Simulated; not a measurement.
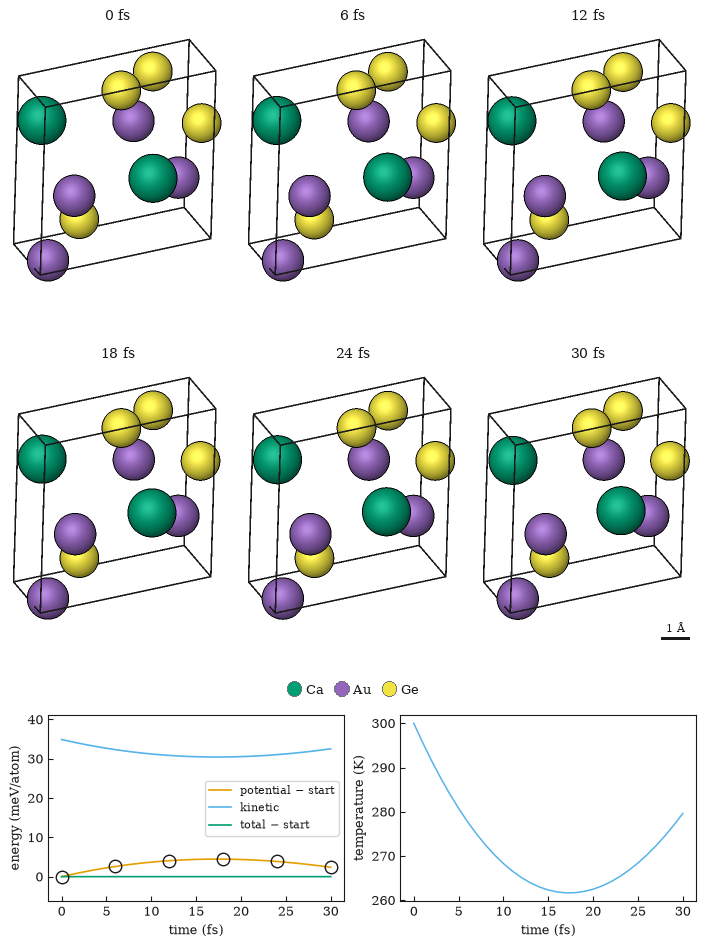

Molecular dynamics of an amorphous cell of composition CaGe2Au2 (10 atoms in the cell), 30 fs long. Frames and the history of the run. The picture is a spheres-only view of the simulation cell, seen slightly off an axis.

These are results of an electronic-structure code, DFT, PAW plane waves, PBE, not measurements. Run with plane-wave cutoff 420 eV; k-point mesh 3 × 3 × 3; Fermi-Dirac smearing 0.1 eV; constant energy (NVE); velocities drawn for 300 K; time step 1 fs.

> What happens in this trajectory?

Over the second half the temperature averages 267 K (spread ±6 K). The potential energy in the second half lies on average 3.8 meV per atom above the first frame. In the second half of the run the atoms are, in the root-mean-square, this far from where they began (common drift taken out): Ca 0.13 Å, Ge 0.06 Å, Au 0.03 Å. The run lasts only 30 fs, too short to tell vibration from diffusion.

Limits of the set-up: the k-point mesh is coarse for a cell with partly filled bands; the periodic images lie only 5.4 Å apart, so the values are limited by the cell's size.

Time and hardware: the run behind this (10 atoms in its input) needed 91 s on 2 threads of AMD EPYC 9R45 (Zen 5). The command was `dft run input.yaml --threads 2 --pin off --max-ram 2560MiB --backend cpu --events-out ev --progress --plain --runs-dir out`. The host was shared, so the time is rough. The program was a development build.
